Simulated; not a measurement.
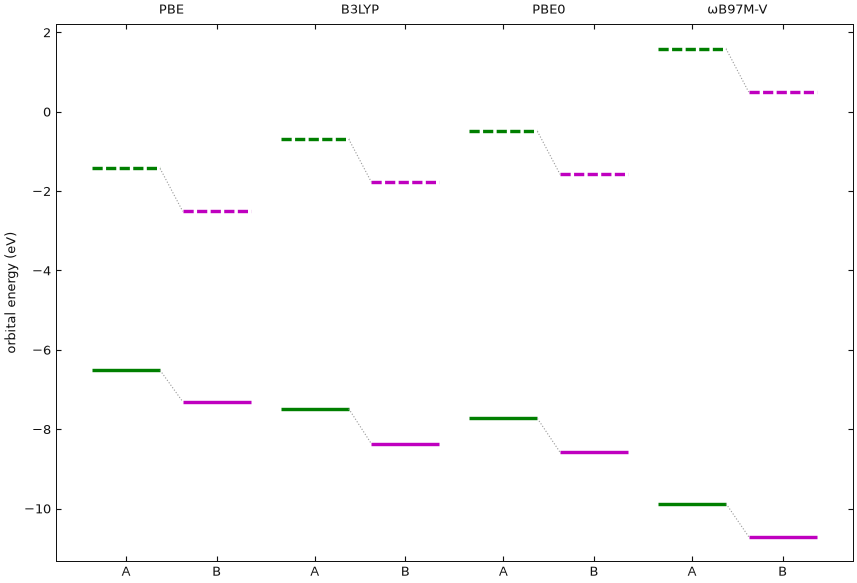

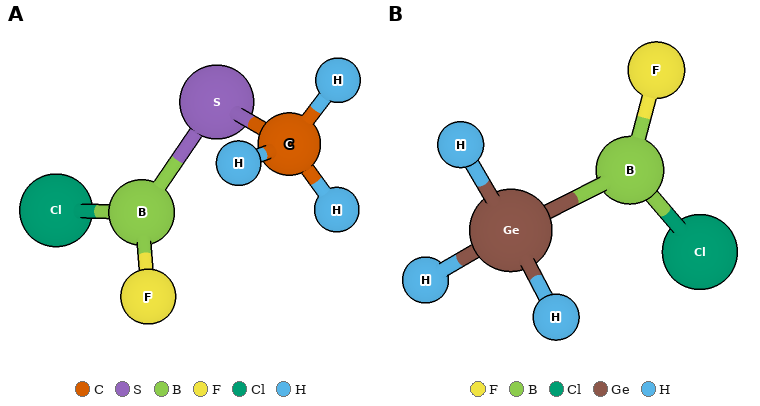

One change: A, CH₃BClFS (SMILES CSB(F)Cl), becomes B, BGeH₃ClF (SMILES F[B](Cl)[GeH3]). CH₃S (bound through S) on B is replaced by GeH₃. HOMO (solid) and LUMO (dashed) computed in def2-TZVPP at PBE0-D4/def2-TZVP geometries, both minima by their frequencies, gas phase. Empty levels above zero depend strongly on the basis.

What does the change do to HOMO and LUMO?

Answer. PBE: the HOMO falls by 0.79 eV, the LUMO falls by 1.08 eV, and the separation goes from 5.08 to 4.80 eV. B3LYP: the HOMO falls by 0.88 eV, the LUMO falls by 1.08 eV, and the separation goes from 6.80 to 6.59 eV. PBE0: the HOMO falls by 0.85 eV, the LUMO falls by 1.08 eV, and the separation goes from 7.24 to 7.01 eV. ωB97M-V: the HOMO falls by 0.83 eV, the LUMO falls by 1.09 eV, and the separation goes from 11.46 to 11.21 eV.

Do the functionals agree on the effect?

Answer. They agree on the direction for both levels; the HOMO shift lies between −0.88 and −0.79 eV and the LUMO shift between −1.09 and −1.08 eV, while the separations themselves differ by up to 6.4 eV between functionals.

Known limits of this run: one conformer of each flexible molecule.
